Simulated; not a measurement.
# States layer by layer in Sc/Mo(110)

The density of states of Sc/Mo(110), projected onto the atoms of each layer (PBE, 6 × 6 k-points in the plane). Symbols along the top name the layers, the dashed line is the Fermi level. The brightest or darkest 1 % of values share one colour.

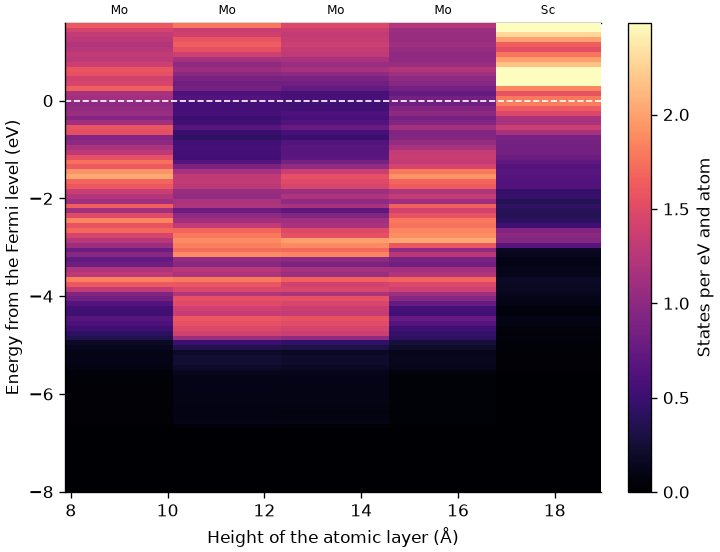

Within 1 eV of the Fermi level the Sc layer at 17.9 Å has the most states, 1.69 per eV and atom, and the Mo layers at 11.2 and 13.5 Å the fewest, 0.74. There is one Sc atom to 14.0 Å² of surface. Sc sits on the upper face alone. The lower face is bare. Only some of the empty bands were computed, so the map stops below the last of them and may lack states near its top.

Run time: 6.8 min on 4 threads of Arm Neoverse V1, shared host (relaxation of atoms and DOS, PBE, ScMo8, 18 atoms, k-mesh 6×6×1, cutoff 420 eV).
